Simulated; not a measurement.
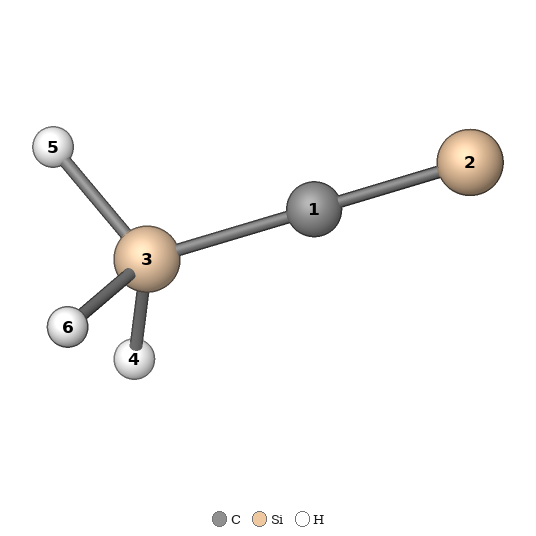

Numbered structure. Charge −1, singlet. The geometry was computed by an optimisation with PBE-D4/def2-SVPD. No frequency run is at hand to confirm it as a minimum.

Describe the coordination of atom 1.

Answer. C1 has 2 neighbours (Si2 at 1.67, Si3 at 1.80 Å); the arrangement is linear.

How are the neighbours of atom 3 arranged?

Answer. Si3 has 4 neighbours (C1 at 1.80, H4 at 1.53, H5 at 1.53, H6 at 1.53 Å); the arrangement is tetrahedral.

The calculation behind this (6 atoms in its input) needed 38 s (wall time) on 2 threads of Arm Neoverse V2. The host was shared with other jobs. The program was a development build.
